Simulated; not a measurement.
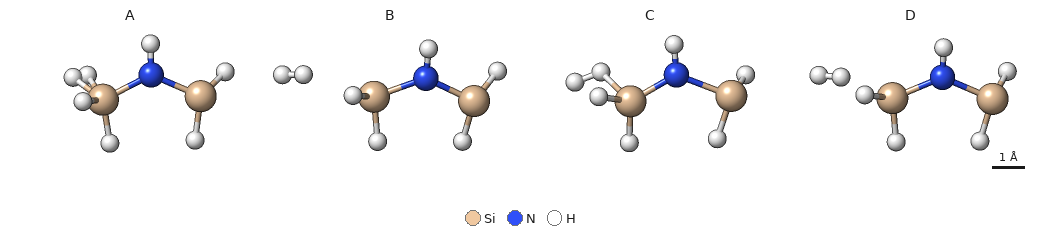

4 geometries from one relaxation of Si2NH7, in shuffled order. Style: ball-and-stick. Shown face on.

Computed with an electronic-structure code, RKS PBE-D4/def2-SVP. Set-up: force threshold 0.03 eV/Å; at most 250 steps.

> Order the frames from highest to lowest energy.

A, C, D, B. They are steps 0, 4, 8, 14, at +635.5 kJ/mol, +68.7 kJ/mol, +7.84 kJ/mol relative to the last. An H atom moves most after the best rigid fit: 1.93 Å. Largest moves by element: H 1.93 Å, N 0.58 Å, Si 0.46 Å. Among the contacts that change: H–Si 1.488 → 3.702 Å, H–Si 1.420 → 2.954 Å, H–H 0.497 → 0.774 Å, N–Si 1.726 → 1.758 Å. Bonds break: H–Si (1.42 → 2.95 Å), H–Si (1.49 → 3.70 Å). Bond angles that change, for instance: N–Si–H 112.6° → 109.5°, Si–N–Si 128.9° → 131.2°, H–Si–H 109.0° → 111.0°. The energy falls by 635.5 kJ/mol in 13 accepted moves (14 points after the start). Largest force component: 24 eV/Å at the start, 0.025 eV/Å at the end. The line search rejected the trial step at point 12 of the run, counted from 0. Cost: 26 s on 2 threads of Arm Neoverse V1, on a shared host.
